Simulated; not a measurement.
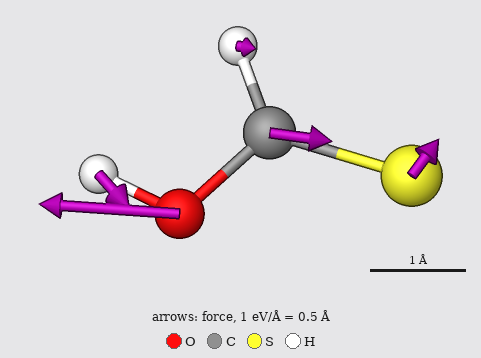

Starting geometry of CH2OS with the computed forces as purple arrows. Style: ball-and-stick. Shown at a tilt.

The run was meant to prepare an end point of a later path (hydrogen shift) calculation, from a guessed geometry; whether the relaxed structure still is that end point isn't judged here.

Theory: UKS PBE0/cc-pVDZ. (collinear spin; force threshold 0.02 eV/Å; at most 50 steps)

Question: Is this structure relaxed? If not, where do the atoms go?

Answer: It isn't relaxed: the largest force vector, on the O atom, is 3.01 eV/Å. The final displacements follow the starting forces only in part (cosine between the two patterns 0.60). After 6 geometry steps the energy has fallen by 15.6 kJ/mol. Largest force component: 2.3 eV/Å at the start, 0.0012 eV/Å at the end. The largest move after the best rigid fit is that of the S atom, 0.088 Å. Largest moves by element: S 0.088 Å, O 0.075 Å, H 0.073 Å, C 0.046 Å. Among the contacts that change: C–O 1.303 → 1.333 Å, H–O 0.995 → 0.969 Å, C–H 1.111 → 1.104 Å, C–S 1.624 → 1.620 Å. Bond angles that change, for instance: O–C–S 115.5° → 123.7°, S–C–H 129.6° → 122.1°, C–O–H 106.6° → 109.0°.

The PBE0/cc-pVDZ relaxation behind this (5 atoms in its input) took 19 s of wall time on one thread of Arm Neoverse V1, with a peak memory of 0.14 GiB. The command was `dft run input.yaml --threads 1 --pin off --max-ram 2048MiB --backend cpu --events-out ev --progress --plain --runs-dir out`. The host was shared, so the time is rough. The program was a development build.
